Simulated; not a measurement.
# SiHCl3 (built from SMILES Cl.Cl[Si]Cl): a barrier at many levels of theory

How high is the barrier of this step (Si1–H4 formed, Si1–Cl5 formed, H4–Cl5 broken), and how far do cheaper methods land from CCSD(T)?

Method: single points in def2-TZVPP on PBE0-D4/def2-TZVP structures; program: unnamed code, Gaussian basis.

Levels: SPW92, PBE-D4, BLYP-D4, r2SCAN-D4, B97M-V, PBE0-D4, B3LYP-D4, r2SCAN0-D4, BHLYP-D4, CAM-B3LYP-D4, wB97X-V, wB97M-V, B2PLYP, PBE-QIDH, RPA on PBE, Hartree-Fock, MP2, CCSD, CCSD(T). The reference is CCSD(T) at the basis limit, from triple and quadruple zeta. Zero-point energies come from PBE0-D4 vibrations.

Cores are frozen in the correlated methods. B3LYP uses VWN-RPA correlation. B2PLYP carries no dispersion term here.

42 further runs of the same task are left out: 42 set aside as unsound or not needed.

### 1 Start, saddle and end, as given

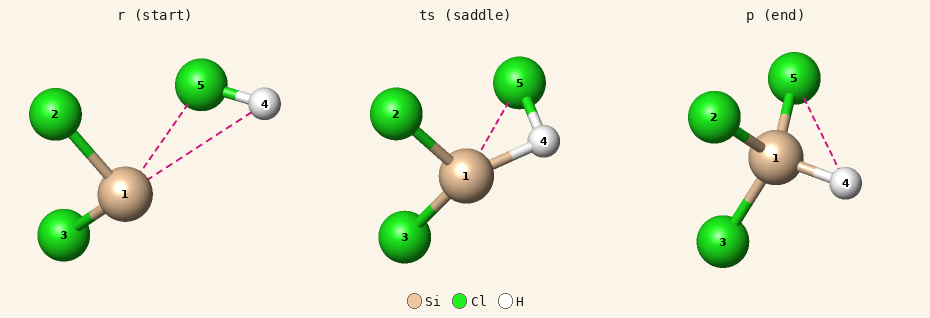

Start, saddle and end (silicon light orange, chlorine green, hydrogen white); broken lines mark the pairs that change.

Charge 0, multiplicity 1. The folders r, ts and p hold the start, the saddle and the end; their coordinates stand in the first inputs.

| pair | r (Å) | ts (Å) | p (Å) |
| --- | --- | --- | --- |
| Si1–H4 | 3.371 | 1.644 | 1.469 |
| Si1–Cl5 | 3.062 | 2.523 | 2.030 |
| H4–Cl5 | 1.281 | 1.572 | 2.874 |

### 2 SPW92/def2-TZVPP

Contents of r/in.yaml:

```yaml
crystal:
  periodic: [false, false, false]
  atoms:
    - {symbol: Si, position_ang: [-0.286949, -0.675573, -1.000487]}
    - {symbol: Cl, position_ang: [1.755095, -1.100873, -1.014087]}
    - {symbol: Cl, position_ang: [-0.970383, -2.052054, 0.409911]}
    - {symbol: H, position_ang: [-0.577248, 2.347123, 0.462942]}
    - {symbol: Cl, position_ang: [0.079485, 1.481377, 1.141620]}
basis:
  gaussian: {orbitals: def2-TZVPP}
hamiltonian: {xc: lda}
```

Contents of ts/in.yaml:

```yaml
crystal:
  periodic: [false, false, false]
  atoms:
    - {symbol: Si, position_ang: [-0.227364, -0.212416, -0.577083]}
    - {symbol: Cl, position_ang: [1.677102, -0.793204, -1.028414]}
    - {symbol: Cl, position_ang: [-1.101233, -1.762826, 0.423219]}
    - {symbol: H, position_ang: [-0.524050, 1.335528, -0.110986]}
    - {symbol: Cl, position_ang: [0.175544, 1.432918, 1.293164]}
basis:
  gaussian: {orbitals: def2-TZVPP}
hamiltonian: {xc: lda}
```

Contents of p/in.yaml:

```yaml
crystal:
  periodic: [false, false, false]
  atoms:
    - {symbol: Si, position_ang: [-0.058206, 0.069528, -0.064985]}
    - {symbol: Cl, position_ang: [1.598632, -0.554697, -1.057277]}
    - {symbol: Cl, position_ang: [-1.208188, -1.534255, 0.409187]}
    - {symbol: H, position_ang: [-0.824846, 0.985227, -0.920675]}
    - {symbol: Cl, position_ang: [0.492608, 1.034197, 1.633649]}
basis:
  gaussian: {orbitals: def2-TZVPP}
hamiltonian: {xc: lda}
```

The same command starts each run, in its folder.

Launch:

```
> dft run in.yaml --threads 2 --pin off --events-out ev --progress --plain --max-ram 4352MiB
```

The runs that follow: PBE-D4/def2-TZVPP; BLYP-D4/def2-TZVPP; r2SCAN-D4/def2-TZVPP; B97M-V/def2-TZVPP; PBE0-D4/def2-TZVPP; B3LYP-D4/def2-TZVPP; r2SCAN0-D4/def2-TZVPP; BHLYP-D4/def2-TZVPP; CAM-B3LYP-D4/def2-TZVPP; wB97X-V/def2-TZVPP; wB97M-V/def2-TZVPP; B2PLYP/def2-TZVPP; PBE-QIDH/def2-TZVPP; RPA on PBE/def2-TZVPP; CCSD(T)/def2-TZVPP; MP2/def2-QZVPP; Vibrations of the start structure; Vibrations of the end structure.

What does the calculation give? Wanted: barrier, CCSD(T)/CBS; reverse barrier, CCSD(T)/CBS; step energy, CCSD(T)/CBS; barrier with zero-point energy; step energy with zero-point energy; imaginary mode at the saddle; largest T1 diagnostic.

**Answer**, as computed:

| quantity | value |
| --- | --- |
| barrier, CCSD(T)/CBS | 17.1 kcal/mol |
| reverse barrier, CCSD(T)/CBS | 73.1 kcal/mol |
| step energy, CCSD(T)/CBS | -56.0 kcal/mol |
| barrier with zero-point energy | 16.3 kcal/mol |
| step energy with zero-point energy | -53.9 kcal/mol |
| imaginary mode at the saddle | 912i cm⁻¹ |
| largest T1 diagnostic | 0.013 |

**Reading.** The functionals run from B2PLYP, off by -0.6 kcal/mol, to SPW92, off by -12.3 kcal/mol, against CCSD(T)/CBS. Mean unsigned error by rung: LDA 12.3, GGA 6.1, meta-GGA 5.7, hybrid 3.2, range-separated hybrid 1.5, double hybrid 1.1 kcal/mol. PBE-D4 gives a barrier 7.9 kcal/mol too low, outside chemical accuracy (1 kcal/mol). Every functional without exact exchange puts the barrier too low, the usual mark of self-interaction error, which favours the spread-out density of a saddle. The barrier rises with the share of exact exchange, from BLYP-D4 through B3LYP-D4 to BHLYP-D4 (-4.3, -1.6, +3.1 kcal/mol). Hartree-Fock, with no correlation, is off by +13.8 kcal/mol. Zero-point motion lowers the barrier by 0.8 kcal/mol. The start structure keeps an imaginary mode: no true minimum. The restricted Hartree–Fock reference is unstable towards an unrestricted one at one or more of these structures.

Cost: 98 of the runs behind this (inputs of 2 to 5 atoms) needed 0.15 to 59 s of wall time each (median 2.7 s), on 2 threads of Arm Neoverse V2. Of these: CCSD(T)/def2-QZVPP (2 atoms), 0.9 s; B3LYP-D4/def2-TZVPP (5 runs, 2 to 5 atoms), 0.25 to 2.7 s each; CAM-B3LYP-D4/def2-TZVPP (5 runs, 2 to 5 atoms), 0.25 to 2.9 s each; B97M-V/def2-TZVPP (5 runs, 2 to 5 atoms), 0.61 to 7.5 s each; MP2/def2-QZVPP (4 runs, 3 to 5 atoms), 3.5 to 11 s each; PBE0-D4/def2-TZVP vibrational analysis (5 runs, 2 to 5 atoms), 1.4 to 59 s each. Each time covers all that its run computed. The hosts were shared with other jobs. The program was a development build.
